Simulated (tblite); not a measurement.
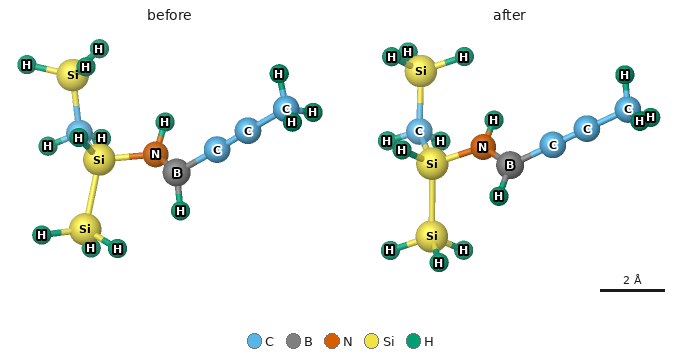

The structure of C4H14BNSi3 before (left) and after (right) a relaxation, at one scale.

The picture is a ball-and-stick view, seen at a tilt.

Computed with GFN2-xTB geometry optimisation, gas phase in tblite. 

Q: What changed between the two?

A: The atom that moves furthest after the best rigid fit is an H atom (1.68 Å). By element the largest moves are H 1.68 Å, N 0.81 Å, B 0.49 Å, Si 0.42 Å, C 0.27 Å. Near-neighbour distances that change, for instance: B–N 1.528 → 1.401 Å, Si–Si 2.231 → 2.315 Å, C–Si 1.857 → 1.909 Å, H–N 1.061 → 1.010 Å. Bond angles that change, for instance: B–N–Si 113.3° → 128.4°, C–B–H 112.5° → 121.1°, Si–C–Si 108.9° → 117.3°. Among other motions, groups turn about C–Si by about 60°, Si–Si by about 25°, C–Si by about 25°. Over 213 geometry steps the energy falls by 128.7 kJ/mol.

Time and hardware: the GFN2-xTB geometry optimisation behind this (23 atoms in its input) took 6 s on one thread of Intel Xeon at 2.7 GHz, with a peak memory of 0.19 GiB. The host was shared with other jobs, which can slow a run.
